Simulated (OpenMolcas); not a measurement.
# B3P86/def2-TZVPPD run of H4N2 (hydrazine)

Aim: the vertical ionisation energy of H4N2 (hydrazine) at B3P86/def2-TZVPPD, from 2 runs. 

The calculation is run with OpenMolcas 26.06.

### Step 1. Starting point

The species is H4N2 (6 atoms), typed as a singlet with charge 0. SMILES: `NN`. Geometry: relaxed at PBE0-D4/def2-TZVP.

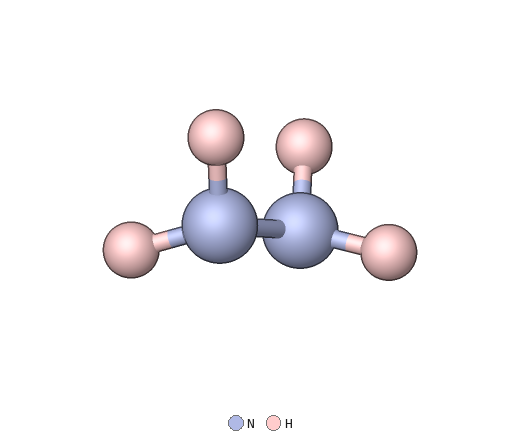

The structure, seen from a chosen angle (nitrogen light blue, hydrogen pink).

### Step 2. The energy at B3P86/def2-TZVPPD

Contents of job.input:

```
* H4N2 Kohn-Sham DFT
&gateway
baslib
$CurrDir
coord
6
bohr
N     -0.25530200    -1.32602082     0.37019735
N      0.84527450     1.10322211     0.16988638
H     -2.03372326    -1.39386199    -0.34109557
H      0.82902285    -2.55528767    -0.60981462
H      0.19634254     2.08758045    -1.34113863
H      0.41857434     2.08417894     1.75196509
basis
def2-TZVPPD
group
NoSym
&seward
&scf
ksdft
HYB_GGA_XC_B3P86
prorbitals
1 1
```

The basis set def2-TZVPPD is read from a file made from the Basis Set Exchange's data (not shown).

Run with:

```
$ export MOLCAS_MEM=1860
$ pymolcas job.input > job.log
```

The program printed:

```text
--- Start Module: gateway ---

                                              &GATEWAY

                       available to each process: 1.9 GB of memory, 1 thread

 Basis Set     1 Label: N.DEF2-TZVPPD
 Basis set is read from library:.
 basistype.tbl is not found

 Basis Set     2 Label: H.DEF2-TZVPPD
 Basis set is read from library:.
 basistype.tbl is not found

++    Symmetry information:
      ---------------------

                    Character Table for C1

                             E
                    a        1  x, y, xy, Rz, z, xz, Ry, yz, Rx, I
--

++    Basis set information:
      ----------------------

      Basis set label: N.DEF2-TZVPPD.........

      Electronic valence basis set:
      ------------------
      Associated Effective Charge   7.000000 au
      Associated Actual Charge      7.000000 au
      Nuclear Model: Point charge

[... 137 lines left out ...]
      Nuclear repulsion energy =   41.83371101
[... 62 lines left out ...]
++ Convergence information
                                   [...]      iterations: Energy and convergence statistics
[... 14 lines left out ...]
       Convergence after  10 Iterations
[... 3 lines left out ...]
 *                                             SCF/KS-DFT Program, Final results                                             *
 *                                                       Final Results                                                       *
[... 53 lines left out ...]
      Total electronic charge=   18.000000

      Total            charge=   -0.000000
--

++    Molecular properties:
      ---------------------

      Charge (e):
                      =   -0.0000
      Dipole Moment (debye):
      Origin of the operator (angstrom)=    0.1266   -0.0478    0.1159
                   X= -1.3420E+00               Y=  5.0672E-01               Z= -1.2287E+00           Total=  1.8888E+00
      Quadrupole Moment (debye*angstrom):
      Origin of the operator (angstrom)=    0.1266   -0.0478    0.1159
                  XX= -1.4117E+01              XY= -1.0658E+00              XZ=  6.7455E-01              YY= -1.1583E+01
                  YZ=  1.7889E+00              ZZ= -1.3096E+01
      In traceless form (debye*angstrom)
                  XX= -1.7779E+00              XY= -1.5987E+00              XZ=  1.0118E+00              YY=  2.0243E+00
                  YZ=  2.6834E+00              ZZ= -2.4633E-01
--

--- Stop Module: scf /rc=_RC_ALL_IS_WELL_ ---
--- Module scf spent 21 seconds ---

.##################.
.# Happy landing! #.
.##################.

    Timing: Wall=31.45 User=24.67 System=6.45
```

Run time: 32 s. Hardware: 1 thread of Arm Neoverse V2, shared host; peak memory 1.1 GiB.

### Step 3. The doublet cation at the same level

Contents of job.inp:

```
* H4N2 Kohn-Sham DFT

&GATEWAY
 BasLib=$CurrDir
 Coord
 6
 bohr
 N     -0.25530200    -1.32602082     0.37019735
 N      0.84527450     1.10322211     0.16988638
 H     -2.03372326    -1.39386199    -0.34109557
 H      0.82902285    -2.55528767    -0.60981462
 H      0.19634254     2.08758045    -1.34113863
 H      0.41857434     2.08417894     1.75196509
 Basis=def2-TZVPPD
 Group=NoSym

&SEWARD

&SCF
 UHF
 Charge=1
 Spin=2
 KSDFT=HYB_GGA_XC_B3P86
 PrOrbitals=1 1
```

The basis set def2-TZVPPD is read from a file made from the Basis Set Exchange's data (not shown).

Run with:

```
$ export MOLCAS_MEM=1860
$ pymolcas job.inp > job.log
```

The program printed:

```text
--- Start Module: gateway ---

                                              &GATEWAY

                       available to each process: 1.9 GB of memory, 1 thread

 Basis Set     1 Label: N.DEF2-TZVPPD
 Basis set is read from library:.
 basistype.tbl is not found

 Basis Set     2 Label: H.DEF2-TZVPPD
 Basis set is read from library:.
 basistype.tbl is not found

++    Symmetry information:
      ---------------------

                    Character Table for C1

                             E
                    a        1  x, y, xy, Rz, z, xz, Ry, yz, Rx, I
--

++    Basis set information:
      ----------------------

      Basis set label: N.DEF2-TZVPPD.........

      Electronic valence basis set:
      ------------------
      Associated Effective Charge   7.000000 au
      Associated Actual Charge      7.000000 au
      Nuclear Model: Point charge

[... 134 lines left out ...]
      Nuclear repulsion energy =   41.83371101
[... 63 lines left out ...]
++ Convergence information
                               UHF [...]      iterations: Energy and convergence statistics
[... 21 lines left out ...]
       Convergence after  16 Iterations
[... 3 lines left out ...]
 *                                             SCF/KS-DFT Program, Final results                                             *
 *                                                       Final Results                                                       *
[... 81 lines left out ...]
      Title: Natural orbitals
[... 51 lines left out ...]
--

++    Molecular properties:
      ---------------------

      Charge (e):
                      =    1.0000
      Dipole Moment (debye):
      Origin of the operator (angstrom)=    0.1266   -0.0478    0.1159
                   X= -1.2986E+00               Y=  4.9063E-01               Z= -1.1891E+00           Total=  1.8278E+00
      Center of Charge (angstrom)
                     X=   -0.14371650               Y=    0.05431902               Z=   -0.13162981
      Quadrupole Moment (debye*angstrom):
      Origin of the operator (angstrom)=    0.1266   -0.0478    0.1159
                  XX= -9.8151E+00              XY=  3.2972E-01              XZ=  3.2102E-01              YY= -4.8897E+00
                  YZ=  1.6015E+00              ZZ= -9.3360E+00
      In traceless form (debye*angstrom)
                  XX= -2.7023E+00              XY=  4.9458E-01              XZ=  4.8153E-01              YY=  4.6858E+00
                  YZ=  2.4023E+00              ZZ= -1.9836E+00
--

--- Stop Module: scf /rc=_RC_ALL_IS_WELL_ ---
--- Module scf spent 43 seconds ---

.##################.
.# Happy landing! #.
.##################.

    Timing: Wall=53.32 User=43.58 System=9.67
```

Run time: 54 s. Hardware: 1 thread of Arm Neoverse V2, shared host; peak memory 1.1 GiB.

### Step 4. What came out

At B3P86/def2-TZVPPD:

| quantity | value |
| --- | --- |
| singlet H4N2: total energy | -111.95984 Eh |
| singlet H4N2: dipole moment | 1.89 D |
| singlet H4N2: HOMO energy | -7.15 eV |
| singlet H4N2: LUMO energy | 0.19 eV |
| singlet H4N2: HOMO–LUMO gap | 7.34 eV |
| doublet cation: total energy | -111.58642 Eh |
| doublet cation: HOMO energy (highest over α and β) | -15.30 eV |
| doublet cation: LUMO energy (lowest over α and β) | -13.23 eV |
| doublet cation: ⟨S²⟩ | 0.755 |
| vertical ionisation energy (to the doublet cation) | 10.161 eV |

The vertical ionisation energy comes to 10.16 eV (234 kcal/mol). The negative HOMO energy of the first species, 7.15 eV, lies 3.01 eV below that difference. Mulliken charges (singlet H4N2) run from -0.28 on N1 to +0.16 on H4; in a basis this large or diffuse they mean little. Mulliken charges (doublet cation) run from +0.02 on N1 to +0.26 on H4; in a basis this large or diffuse they mean little.
